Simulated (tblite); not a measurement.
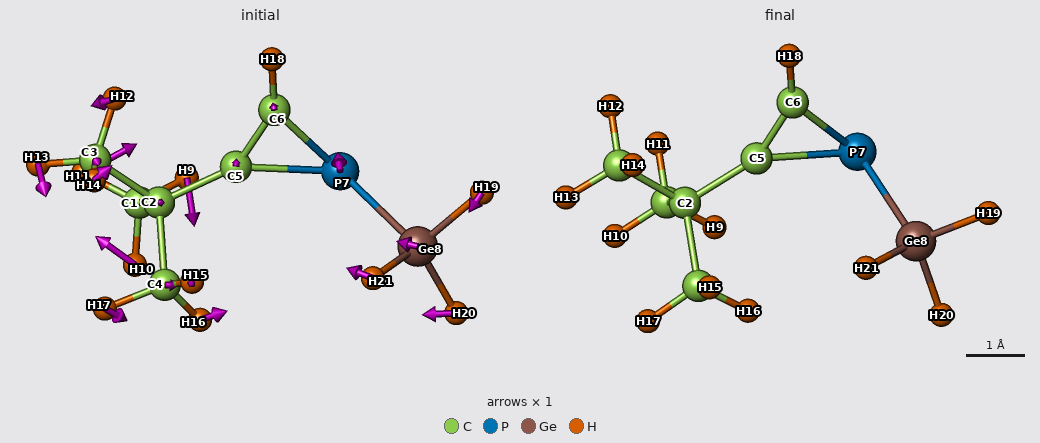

The structure of C₆H₁₃GeP before (left) and after (right) a relaxation, at one scale. The purple arrows give the displacements, at their true length.

The picture is a ball-and-stick view, seen at a tilt.

These are results of GFN2-xTB geometry optimisation, gas phase in tblite, not measurements. 

**Describe what moved and what it gained.**

The largest move after the best rigid fit is that of H11, 1.07 Å. By element the largest moves are H 1.07 Å, P 0.43 Å, Ge 0.41 Å, C 0.24 Å. Some distances before and after: Ge8–H20 1.571 → 1.506 Å, P7–Ge8 2.280 → 2.338 Å, Ge8–H19 1.552 → 1.506 Å, C5–C6 1.347 → 1.301 Å. Bond angles that change, for instance: C5–P7–Ge8 119.9° → 99.9°, C6–P7–Ge8 113.1° → 100.1°, P7–Ge8–H19 106.4° → 114.9°. Among other motions, torsion angles change about C1–C2 by about 60°, C2–C3 by about 30°. After 117 geometry steps the energy has fallen by 101.3 kJ/mol.
